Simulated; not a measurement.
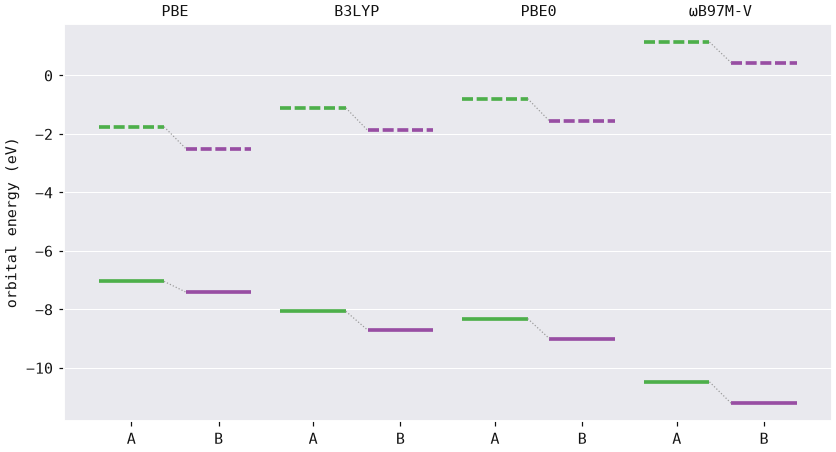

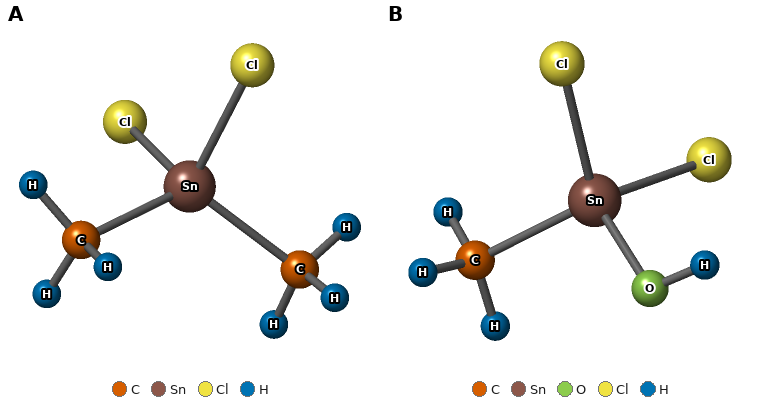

One change: A, C₂H₆Cl₂Sn (SMILES [CH3][Sn]([CH3])([Cl])[Cl]), becomes B, CH₄Cl₂OSn (SMILES [CH3][Sn]([OH])([Cl])[Cl]). CH₃ on Sn is replaced by OH. HOMO (solid) and LUMO (dashed) computed in def2-TZVPP at PBE0-D4/def2-TZVP geometries, both minima by their frequencies, gas phase. Empty levels above zero depend strongly on the basis.

Question: What does the change do to HOMO and LUMO?

Answer: PBE: the HOMO falls by 0.37 eV, the LUMO falls by 0.75 eV, and the separation goes from 5.29 to 4.91 eV. B3LYP: the HOMO falls by 0.64 eV, the LUMO falls by 0.77 eV, and the separation goes from 6.96 to 6.83 eV. PBE0: the HOMO falls by 0.69 eV, the LUMO falls by 0.77 eV, and the separation goes from 7.52 to 7.45 eV. ωB97M-V: the HOMO falls by 0.74 eV, the LUMO falls by 0.71 eV, and the separation goes from 11.62 to 11.65 eV.

Question: Do the functionals agree on the effect?

Answer: They agree on the direction for both levels; the HOMO shift lies between −0.74 and −0.37 eV and the LUMO shift between −0.77 and −0.71 eV, while the separations themselves differ by up to 6.7 eV between functionals.

Note: core potentials past krypton; spin-orbit coupling is left out, and with Sn it can shift these values.
